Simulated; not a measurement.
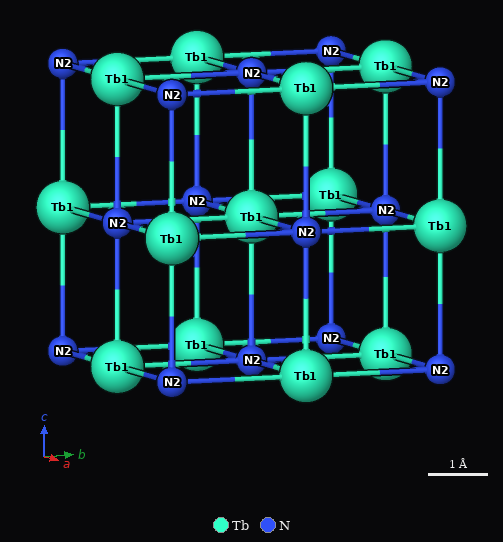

Fig. 1: The structure (ball-and-stick view of the cell 4 times as large as that of the calculation, set on its symmetry axes, seen slightly off an axis; atoms are numbered from 1 in the order of the input). An atom can appear more than once, as a periodic image. Near neighbours in the periodic cell (some may lie outside the picture): Tb has 6 N at 2.47 Å; N has 6 Tb at 2.47 Å.

**Run report: TbN, single-point calculation**

System: TbN (2 atoms in the cell).
Method: DFT PBE+U, scalar-relativistic, plane waves, PAW, Ueff = 6 eV on Tb f, no spin polarisation.

It belongs to a series of runs on one base structure; here: no spin polarisation. Figures and captions count atoms from 1; the log counts them from 0 in places.

Input file:
```yaml
crystal:
  lattice:
    - [0.0, 2.4665025051, 2.4665025051]
    - [2.4665025051, 0.0, 2.4665025051]
    - [2.4665025051, 2.4665025051, 0.0]
  atoms:
    - { symbol: Tb, position: [0.5, 0.5, 0.5] }
    - { symbol: "N", position: [0.0, 0.0, 0.0] }
basis:
  ecutwfc: 420
  ecutrho_ratio: 4
kpoints:
  mp_grid: { grid: [10, 10, 10] }
hamiltonian:
  xc: pbe
  hubbard: { sites: [{ species: Tb, l: f, u_eff: 6.0 }] }
scf:
  occupations: { method: gaussian, width: 0.05 }
output:
  forces: true
  stress: true
  eigenvalues: true
  populations: true
  hubbard: { sites: [{ species: Tb, l: f }] }
```

Hardware: 4 threads of Arm Neoverse V1, 24 GiB of memory available, shared host.

Run as:
```bash
dft run input.yaml --threads 4 --pin off --max-ram 9216MiB --backend cpu --events-out ev --progress --plain --runs-dir out
```

Output:
```
Tb: projections on atomic orbitals take those of the free atom [Kr 4d10] 4f9 5s2 5p6 5d0 6s2, of charge +0.00 (hamiltonian.pseudopotentials.projection_atoms); the dataset's partial waves leave at most 4.5e-4 of an orbital's norm unspanned inside its sphere
N: projections on atomic orbitals take those of the free atom [He] 2s2 2p3, of charge +0.00 (hamiltonian.pseudopotentials.projection_atoms); the dataset's partial waves leave at most 9.3e-9 of an orbital's norm unspanned inside its sphere
band count auto-derived: 18, from the close of a first SCF at 16 (N_el = 24.0; filled up to band 12; 16 by the electrons, moments and atoms)
Engine: dft, aarch64-unknown-linux-gnu
Pseudopotentials: kind: paw
Pseudopotential: Tb, paw, valence charge 19, recommended cutoff 420 eV (normal), Tb.paw
Pseudopotential: N, paw, valence charge 5, recommended cutoff 420 eV (normal), N.paw
Functional definition: PBE
  parameter kappa = 0.804
  parameter beta = 0.06672455060314922
  exchange = pbe_x(kappa = kappa, mu = beta*pi^2/3)
  correlation = pbe_c(beta = beta)
Crystal: 2 atoms, lattice volume = 30.011 Å³
Basis set: ecut = 420 eV, 561 PW (Γ), exchange–correlation on 48×48×48 points (8 copies of the dense FFT grid, shifted against one another)
Bands: 16, of which v1, the nominal top of the filled ones, is band 12 counted from 1 (11 counted from 0)
Symmetry: 48 space group operations
Space group: Fm-3m (ITA 225), of the structure as read, at distance tolerance 3.1e-5 Å
k-points: 47 of 1000
Non-local potential: Tb, projectors of the file, l = 0: 3, l = 1: 2, l = 2: 2, l = 3: 3
Non-local potential: N, projectors of the file, l = 0: 2, l = 1: 2, l = 2: 1
PAW form: soft (Blöchl's): semilocal exchange-correlation on the pseudo side does not see the compensation charge
PAW one-centre angular grid: Tb, 590 points (default); XC on 64 Gauss nodes
PAW one-centre angular grid: N, 110 points (default); XC on 64 Gauss nodes
Initial density: superposition of atomic densities (chi_scale 0.1, normalization cell)
Initial wavefunctions: pseudopotential atomic-orbital guess
Functional: x = pbe(κ = 0.804, μ = 0.2195149727645171), c = pbe(β = 0.06672455060314922)
SCF iter   1: F=—  HF=-10318.324876 eV  |F-HF|=—  |Δ(HF+E_count)|=         —  Δρ=2.60e-1  dr2=2.23e1  ethr=3.10e-3  ⟨swp⟩=5.9  Hψ=3461  notcnv=0
preconditioner: auto → Kerker (q_TF=auto, 2.629 Å⁻¹)  [metal: Δε(μ)=0.001 eV  Ē_g=9.265 eV  σ=0.050 eV  W_gap=0.01  n_scr=14 (ndim 8)  ℏωp=31.8 eV  f_vac=0.000  D(μ)=30.72/eV (n_scr^D=1242)]
SCF iter   2: F=—  HF=-10330.081991 eV  |F-HF|=—  |Δ(HF+E_count)|=    1.18e1  Δρ=1.12e0  dr2=3.33e2  ethr=3.10e-3  ⟨swp⟩=4.0  Hψ=2559  notcnv=0  recentre
preconditioner: auto → none  [insulator: Δε(μ)=0.111 eV  Ē_g=9.142 eV  σ=0.050 eV  W_gap=0.86  n_scr=14 (ndim 8)  ℏωp=31.8 eV  f_vac=0.000  D(μ)=1.23/eV (n_scr^D=14)  ε∞_Penn≈13.1]
SCF iter   3: F=—  HF=-10317.169969 eV  |F-HF|=—  |Δ(HF+E_count)|=    1.29e1  Δρ=2.19e-1  dr2=1.48e1  ethr=3.10e-3  ⟨swp⟩=4.6  Hψ=2663  notcnv=0  defer=1
SCF iter   4: F=—  HF=-10317.802770 eV  |F-HF|=—  |Δ(HF+E_count)|=   6.33e-1  Δρ=1.85e-1  dr2=1.11e1  ethr=3.10e-3  ⟨swp⟩=2.1  Hψ=1274  notcnv=0
SCF iter   5: F=—  HF=-10316.317895 eV  |F-HF|=—  |Δ(HF+E_count)|=    1.48e0  Δρ=1.69e-1  dr2=8.18e0  ethr=3.10e-3  ⟨swp⟩=2.3  Hψ=1536  notcnv=0
SCF iter   6: F=—  HF=-10316.810147 eV  |F-HF|=—  |Δ(HF+E_count)|=   4.92e-1  Δρ=9.52e-2  dr2=2.32e0  ethr=3.10e-3  ⟨swp⟩=2.3  Hψ=1291  notcnv=0  defer=1
SCF iter   7: F=—  HF=-10316.723330 eV  |F-HF|=—  |Δ(HF+E_count)|=   8.68e-2  Δρ=6.39e-2  dr2=1.42e0  ethr=3.10e-3  ⟨swp⟩=2.7  Hψ=1327  notcnv=0  defer=6
SCF iter   8: F=—  HF=-10317.380788 eV  |F-HF|=—  |Δ(HF+E_count)|=   6.57e-1  Δρ=6.18e-2  dr2=8.81e-1  ethr=3.10e-3  ⟨swp⟩=2.4  Hψ=1404  notcnv=0  defer=6
SCF iter   9: F=—  HF=-10317.070211 eV  |F-HF|=—  |Δ(HF+E_count)|=   3.11e-1  Δρ=1.31e-2  dr2=2.06e-2  ethr=3.10e-3  ⟨swp⟩=2.1  Hψ=1374  notcnv=0  defer=2
SCF iter  10: F=—  HF=-10317.028969 eV  |F-HF|=—  |Δ(HF+E_count)|=   4.12e-2  Δρ=2.41e-2  dr2=1.27e-1  ethr=8.60e-5  ⟨swp⟩=3.0  Hψ=1428  notcnv=0  defer=3
SCF iter  11: F=—  HF=-10317.042003 eV  |F-HF|=—  |Δ(HF+E_count)|=   1.30e-2  Δρ=8.72e-3  dr2=1.05e-2  ethr=8.60e-5  ⟨swp⟩=2.4  Hψ=1415  notcnv=0  defer=3
SCF iter  12: F=—  HF=-10317.036324 eV  |F-HF|=—  |Δ(HF+E_count)|=   5.68e-3  Δρ=6.39e-3  dr2=2.58e-3  ethr=4.38e-5  ⟨swp⟩=2.0  Hψ=976  notcnv=0  defer=2
SCF iter  13: F=—  HF=-10317.022724 eV  |F-HF|=—  |Δ(HF+E_count)|=   1.36e-2  Δρ=3.36e-3  dr2=1.12e-3  ethr=1.08e-5  ⟨swp⟩=2.4  Hψ=1176  notcnv=0  defer=2
SCF iter  14: F=—  HF=-10317.018566 eV  |F-HF|=—  |Δ(HF+E_count)|=   4.16e-3  Δρ=4.48e-4  dr2=5.16e-5  ethr=4.68e-6  ⟨swp⟩=2.3  Hψ=1231  notcnv=0  defer=2
SCF iter  15: F=—  HF=-10317.018559 eV  |F-HF|=—  |Δ(HF+E_count)|=   6.92e-6  Δρ=1.03e-4  dr2=1.06e-6  ethr=2.15e-7  ⟨swp⟩=1.3  Hψ=771  notcnv=0  defer=5
SCF iter  16: F=—  HF=-10317.018556 eV  |F-HF|=—  |Δ(HF+E_count)|=   2.46e-6  Δρ=3.20e-5  dr2=2.03e-7  ethr=4.42e-9  ⟨swp⟩=1.8  Hψ=930  notcnv=0  defer=5
SCF iter  17: F=-10317.018556 eV  HF=-10317.018556 eV  |F-HF|=5.27e-8  |Δ(HF+E_count)|=   8.62e-8  Δρ=1.60e-5  dr2=7.22e-8  ethr=4.17e-10  ⟨swp⟩=5.2  Hψ=2896  notcnv=0
SCF 1, on 16 bands, converged in 17 iterations: F = -10317.018556 eV; the run's SCF on all bands comes behind
  greatest PAW one-centre occupation: 0.993 electrons in one spin orbital (limit 2), on the Tb atom at site 0 (counted from 0), in its partial waves of l = 0
Following the negative reading down, search 1: the free energy F (with its fill's electron-count term) along its direction. At the converged state itself: F - F(close) = +1.091e-11 eV
  point 1 (+, 4.0e-4 eV away): F - F(close) = -1.511e-2 eV
  point 2 (+, 1.6e-3 eV away): F - F(close) = -6.721e-2 eV
  point 3 (+, 6.4e-3 eV away): F - F(close) = -3.336e-1 eV
  point 4 (+, 2.6e-2 eV away): F - F(close) = -1.571e0 eV
  point 5 (+, 1.0e-1 eV away): F - F(close) = -2.710e0 eV
  point 6 (+, 4.1e-1 eV away): F - F(close) = -2.679e0 eV
  point 7 (-, 6.4e-3 eV away): F - F(close) = -1.348e-1 eV
  point 8 (-, 2.6e-2 eV away): F - F(close) = -3.923e-1 eV
  point 9 (-, 1.0e-1 eV away): F - F(close) = -7.823e-1 eV
  point 10 (-, 4.1e-1 eV away): F - F(close) = -9.339e-1 eV
  point 11 (-, 1.6e0 eV away): F - F(close) = -2.907e-1 eV
Initial density: handed on by an earlier stage of this run
Initial wavefunctions: those handed on with the density
SCF iter   1: F=—  HF=-10320.682124 eV  |F-HF|=—  |Δ(HF+E_count)|=         —  Δρ=1.29e-1  dr2=5.07e0  ethr=3.10e-3  ⟨swp⟩=7.1  Hψ=4105  notcnv=0
preconditioner: auto → Kerker (q_TF=auto, 2.629 Å⁻¹)  [metal: Δε(μ)=0.001 eV  Ē_g=9.529 eV  σ=0.050 eV  W_gap=0.01  n_scr=14 (ndim 8)  ℏωp=31.8 eV  f_vac=0.000  D(μ)=22.65/eV (n_scr^D=868)]
SCF iter   2: F=—  HF=-10323.022734 eV  |F-HF|=—  |Δ(HF+E_count)|=    2.34e0  Δρ=2.94e-1  dr2=2.05e1  ethr=3.10e-3  ⟨swp⟩=4.9  Hψ=2455  notcnv=0  defer=7  recentre
SCF iter   3: F=—  HF=-10320.382213 eV  |F-HF|=—  |Δ(HF+E_count)|=    2.64e0  Δρ=4.24e-2  dr2=4.31e-1  ethr=3.10e-3  ⟨swp⟩=4.9  Hψ=2333  notcnv=0  defer=3
SCF iter   4: F=—  HF=-10320.405583 eV  |F-HF|=—  |Δ(HF+E_count)|=   2.34e-2  Δρ=3.18e-2  dr2=2.26e-1  ethr=1.80e-3  ⟨swp⟩=2.1  Hψ=1212  notcnv=0  defer=6
SCF iter   5: F=—  HF=-10320.393818 eV  |F-HF|=—  |Δ(HF+E_count)|=   1.18e-2  Δρ=5.21e-3  dr2=1.05e-2  ethr=9.43e-4  ⟨swp⟩=3.2  Hψ=1381  notcnv=0  defer=6
SCF iter   6: F=—  HF=-10320.393356 eV  |F-HF|=—  |Δ(HF+E_count)|=   4.62e-4  Δρ=5.51e-3  dr2=9.76e-3  ethr=4.37e-5  ⟨swp⟩=1.4  Hψ=1165  notcnv=0  defer=6
SCF iter   7: F=—  HF=-10320.392607 eV  |F-HF|=—  |Δ(HF+E_count)|=   7.50e-4  Δρ=1.36e-3  dr2=7.40e-4  ethr=4.07e-5  ⟨swp⟩=2.0  Hψ=858  notcnv=0  defer=6
SCF iter   8: F=—  HF=-10320.392544 eV  |F-HF|=—  |Δ(HF+E_count)|=   6.27e-5  Δρ=1.76e-4  dr2=1.26e-5  ethr=3.08e-6  ⟨swp⟩=2.0  Hψ=860  notcnv=0  defer=6
SCF iter   9: F=—  HF=-10320.392560 eV  |F-HF|=—  |Δ(HF+E_count)|=   1.62e-5  Δρ=6.40e-4  dr2=1.32e-4  ethr=5.24e-8  ⟨swp⟩=2.4  Hψ=1366  notcnv=0  defer=6
SCF iter  10: F=—  HF=-10320.392546 eV  |F-HF|=—  |Δ(HF+E_count)|=   1.45e-5  Δρ=6.58e-5  dr2=1.48e-6  ethr=5.24e-8  ⟨swp⟩=2.0  Hψ=1135  notcnv=0  defer=6
SCF iter  11: F=-10320.392546 eV  HF=-10320.392546 eV  |F-HF|=1.07e-8  |Δ(HF+E_count)|=   1.63e-7  Δρ=6.22e-6  dr2=1.16e-8  ethr=4.17e-10  ⟨swp⟩=6.1  Hψ=3923  notcnv=0
SCF 2, on 16 bands, converged in 11 iterations: F = -10320.392546 eV; the run's SCF on all bands comes behind
  greatest PAW one-centre occupation: 0.994 electrons in one spin orbital (limit 2), on the Tb atom at site 0 (counted from 0), in its partial waves of l = 0
The SCF behind sets out from the state of the SCF that stage 1 started: 3.4 eV lower in free energy than the state whose close was followed first; 17 iterations were spent on what was left
The result of the SCF on 16 bands, without a stress, told ahead of the SCF on all bands, whose result is the run's:
SCF converged after 11 iterations
Free energy (F): -10320.392546 eV
Harris-Foulkes:  -10320.392546 eV  (|F-HF|=1.07e-8)
Internal energy: -10320.357691 eV  (E = F + TS)
E sigma→0 (E₀):  -10320.375118 eV
Entropy (-TS):   -0.034855 eV (-17.427 meV/atom)
Fermi energy:    14.772965 eV
--- Per-component energies (eV) ---
  E_band       = 82.530270
  E_kinetic    = 487.896536
  E_local      = -2574.361853  (includes V_loc(G=0)·N_el)
  E_nonlocal   = 708.430119
  E_hartree    = 1028.476026
  E_xc         = -251.930377
  E_vxc        = -284.750008  (∫ρ·V_xc dr)
  E_hubbard    = 4.334688  (on-site DFT+U / exact-exchange correction)
  E_vhub       = -16.267285  (the Hubbard potential's part of the band-sum identity)
  E_paw        = -6838.013702  (= ΣΔE_a)
  E_vpaw       = -295.375629  (= ΣTr[D̂ρ^β])
  E_aug_tail   = 0.000088  (compensation charges beyond the density's cutoff)
  E_ewald      = -2885.189215
  E_smearing   = -0.034855  (= −TS)
  E_closure    = 0.000000  (closes the sum)
  Σ components = -10320.392546   (vs F -10320.392546, Δ=0.00e0)
--- Forces (eV/Å), atoms counted from 1 ---
  atom   1  Tb     0.00000000    -0.00000000     0.00000000
  atom   2  N     -0.00000000     0.00000000     0.00000000
  max |Σ_I F_I| component: 4.21e-29 eV/Å
--- Band table (eV; the first three rows and the last of 47) ---
  k-point 0: bands = ["-28.7218", "-5.2736", "-5.2736", "-5.2736", "1.3632", "11.0011", "11.0011", "11.0011", "13.3237", "13.3237", "13.3237", "15.8551", "15.8551", "15.8551", "16.9248", "17.8571"]
  k-point 1: bands = ["-28.7123", "-5.4279", "-5.2831", "-5.2831", "1.5620", "10.9807", "10.9807", "11.0018", "13.0108", "13.2102", "13.2102", "15.4908", "15.6011", "15.6011", "16.8941", "18.0264"]
  k-point 2: bands = ["-28.6872", "-5.7983", "-5.3078", "-5.3078", "2.0554", "10.9312", "10.9312", "11.0036", "12.1964", "12.8925", "12.8925", "15.0563", "15.2007", "15.2007", "16.9140", "18.3633"]
  k-point 46: bands = ["-28.5904", "-6.0664", "-5.8797", "-5.7642", "2.2522", "10.5519", "10.7940", "10.8211", "12.6920", "13.0716", "13.1271", "14.7295", "14.7297", "14.8329", "17.1807", "17.7866"]
Bands: 18, of which v1, the nominal top of the filled ones, is band 12 counted from 1 (11 counted from 0)
iter 1 solved again at ethr=4.19e-8 eV; its pass at ethr=3.10e-3 eV (dr2=1.01e-5 eV) is discarded
SCF iter   1: F=—  HF=-10320.392546 eV  |F-HF|=—  |Δ(HF+E_count)|=         —  Δρ=6.40e-6  dr2=1.31e-8  ethr=4.19e-8  ⟨swp⟩=3.3  Hψ=6454  notcnv=0
preconditioner: auto → Kerker (q_TF=auto, 2.629 Å⁻¹)  [metal: Δε(μ)=0.004 eV  Ē_g=11.429 eV  σ=0.050 eV  W_gap=0.05  n_scr=14 (ndim 8)  ℏωp=31.8 eV  f_vac=0.000  D(μ)=27.88/eV (n_scr^D=1066)]
SCF iter   2: F=-10320.392546 eV  HF=-10320.392546 eV  |F-HF|=6.27e-8  |Δ(HF+E_count)|=   1.08e-8  Δρ=1.44e-5  dr2=4.85e-8  ethr=5.44e-11  ⟨swp⟩=7.6  Hψ=4266  notcnv=0
SCF 3 converged in 2 iterations: F = -10320.392546 eV  dr2 = 4.85e-8
SCF converged after 30 iterations (28 of them on 16 bands)
Free energy (F): -10320.392546 eV
Harris-Foulkes:  -10320.392546 eV  (|F-HF|=6.27e-8)
Internal energy: -10320.357689 eV  (E = F + TS)
E sigma→0 (E₀):  -10320.375117 eV
Entropy (-TS):   -0.034857 eV (-17.428 meV/atom)
Fermi energy:    14.772785 eV
--- Per-component energies (eV) ---
  E_band       = 82.528150
  E_kinetic    = 487.894765
  E_local      = -2574.382090  (includes V_loc(G=0)·N_el)
  E_nonlocal   = 708.436182
  E_hartree    = 1028.492424
  E_xc         = -251.929428
  E_vxc        = -284.748751  (∫ρ·V_xc dr)
  E_hubbard    = 4.334746  (on-site DFT+U / exact-exchange correction)
  E_vhub       = -16.267193  (the Hubbard potential's part of the band-sum identity)
  E_paw        = -6838.015161  (= ΣΔE_a)
  E_vpaw       = -295.377545  (= ΣTr[D̂ρ^β])
  E_aug_tail   = 0.000088  (compensation charges beyond the density's cutoff)
  E_ewald      = -2885.189215
  E_smearing   = -0.034857  (= −TS)
  E_closure    = 0.000000  (closes the sum)
  Σ components = -10320.392546   (vs F -10320.392546, Δ=0.00e0)
--- Forces (eV/Å), atoms counted from 1 ---
  atom   1  Tb     0.00000000    -0.00000000     0.00000000
  atom   2  N     -0.00000000    -0.00000000     0.00000000
  max |Σ_I F_I| component: 9.83e-29 eV/Å
--- Stress (GPa, compression-positive) ---
       -1.359859       0.000000      -0.000000
       -0.000000      -1.359859       0.000000
       -0.000000      -0.000000      -1.359859
  P = ⅓ Tr σ = -1.3599 GPa (-13.599 kbar)
--- Band table (eV; the first three rows and the last of 47) ---
  k-point 0: bands = ["-28.7219", "-5.2737", "-5.2737", "-5.2737", "1.3632", "11.0009", "11.0009", "11.0009", "13.3236", "13.3236", "13.3236", "15.8550", "15.8550", "15.8550", "16.9246", "17.8571", "17.8571", "17.8571"]
  k-point 1: bands = ["-28.7124", "-5.4280", "-5.2832", "-5.2832", "1.5620", "10.9805", "10.9805", "11.0016", "13.0107", "13.2102", "13.2102", "15.4907", "15.6009", "15.6009", "16.8939", "18.0264", "18.1397", "18.1397"]
  k-point 2: bands = ["-28.6873", "-5.7984", "-5.3079", "-5.3079", "2.0554", "10.9310", "10.9310", "11.0034", "12.1964", "12.8925", "12.8925", "15.0561", "15.2005", "15.2005", "16.9138", "18.3633", "18.8745", "18.8745"]
  k-point 46: bands = ["-28.5905", "-6.0665", "-5.8798", "-5.7642", "2.2522", "10.5517", "10.7938", "10.8209", "12.6919", "13.0716", "13.1271", "14.7293", "14.7296", "14.8327", "17.1805", "17.7866", "19.8361", "22.3142"]
Occupation matrices written to [file]
--- Löwdin populations: 2 sites ---
  site symbol       q [e]
     0     Tb     18.6056
     1      N      5.3619
  spilling = 0.001356 (of n_electrons = 24.000000)
--- Occupation matrices: 1 shell (run DFT+U table (all-electron-ortho-atomic); ε = 2.00e-2, under-converged) ---
  Tb0 f_4F: site group Oh (m-3m)
  Tb0 f_4F -      Tr n = 4.1561  λ = 0.001 0.388 0.388 0.388 0.997 0.997 0.997  [xyz 1.00 (A2u 1.00) A2u(1.00) | 3× z3 0.33 (T1u 1.00) T1u(1.00) | 3× z(x2-y2) 0.33 (T2u 1.00) T2u(1.00)]
  Tr n, λ and their labels are of the run-group-symmetrised matrices; stabiliser: 96 of 96 elements of G0×{1,Θ} (closed), max defect 4.0e-15 at τ = 8.4e-3
```

File populations.tsv:
```
# site	symbol	l	j	q
# orbitals = lowdin
# n_electrons = 24.000000
# spilling = 0.001356
# projection_atom_Tb: [Kr 4d10] 4f9 5s2 5p6 5d0 6s2
# projection_atom_N: [He] 2s2 2p3
0	Tb	0_5S	-	1.844465
0	Tb	0_6S	-	0.381711
0	Tb	1_5P	-	5.953500
0	Tb	2_5D	-	2.004135
0	Tb	3_4F	-	8.421742
1	N	0_2S	-	1.440913
1	N	1_2P	-	3.920994
```

Summary:

```json
{"quantity": "outcome", "value": "converged"}
{"quantity": "space group (tolerance 0.01 Å)", "value": "Fm-3m (225)"}
{"quantity": "electrons treated", "value": "24"}
{"quantity": "free energy", "value": "−10320.3925 eV"}
{"quantity": "Fermi energy", "value": "14.773 eV"}
{"quantity": "gap on the k-point mesh", "value": "none (metallic)"}
{"quantity": "pressure", "value": "−1.36 GPa"}
{"quantity": "largest force (length of the vector)", "value": "under 0.001 eV/Å"}
{"quantity": "wall time", "value": "4.1 s (CPU time 14 s)"}
{"quantity": "peak memory", "value": "0.35 GiB"}
```

Remarks:

Warnings of the run: a screening estimate came out negative during mixing. The f shell of Tb is treated without spin polarisation or a localised state, so a metallic result may be an artefact of the set-up. DFT+U on an f shell has many self-consistent states, and spin–orbit coupling is left out here.
